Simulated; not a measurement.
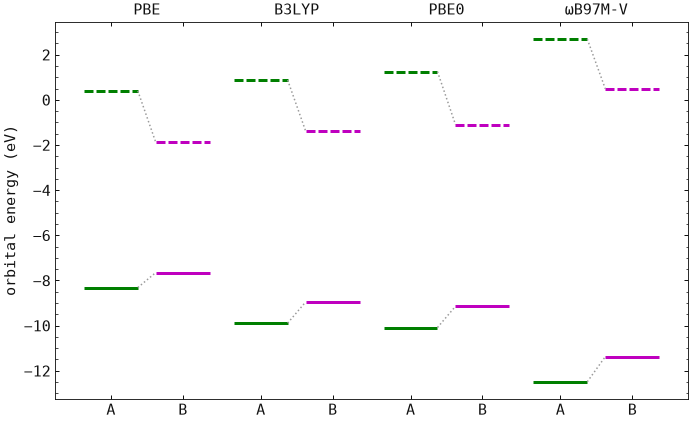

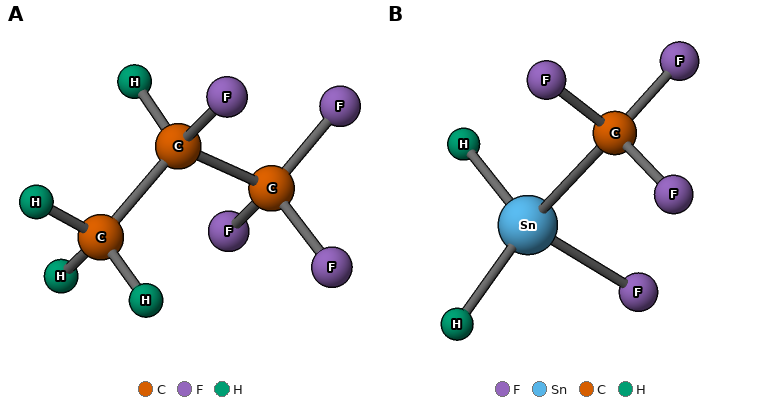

One change: A, C₃H₄F₄ (SMILES C[C@@H](F)C(F)(F)F), becomes B, CH₂F₄Sn (SMILES [F][SnH2][C](F)(F)F). C₂H₄F (bound through C) on C is replaced by SnH₂F (bound through Sn). HOMO (solid) and LUMO (dashed) computed in def2-TZVPP at PBE0-D4/def2-TZVP geometries, both minima by their frequencies, gas phase. Empty levels above zero depend strongly on the basis.

### What does the change do to HOMO and LUMO?

PBE: the HOMO rises by 0.67 eV, the LUMO falls by 2.28 eV, and the separation goes from 8.71 to 5.76 eV. B3LYP: the HOMO rises by 0.94 eV, the LUMO falls by 2.26 eV, and the separation goes from 10.76 to 7.57 eV. PBE0: the HOMO rises by 0.94 eV, the LUMO falls by 2.34 eV, and the separation goes from 11.33 to 8.05 eV. ωB97M-V: the HOMO rises by 1.11 eV, the LUMO falls by 2.20 eV, and the separation goes from 15.18 to 11.87 eV.

### Do the functionals agree on the effect?

They agree on the direction for both levels; the HOMO shift lies between 0.67 and 1.11 eV and the LUMO shift between −2.34 and −2.20 eV, while the separations themselves differ by up to 6.5 eV between functionals.

Known limits of this run: core potentials past krypton; spin-orbit coupling is left out, and with Sn it can shift these values.
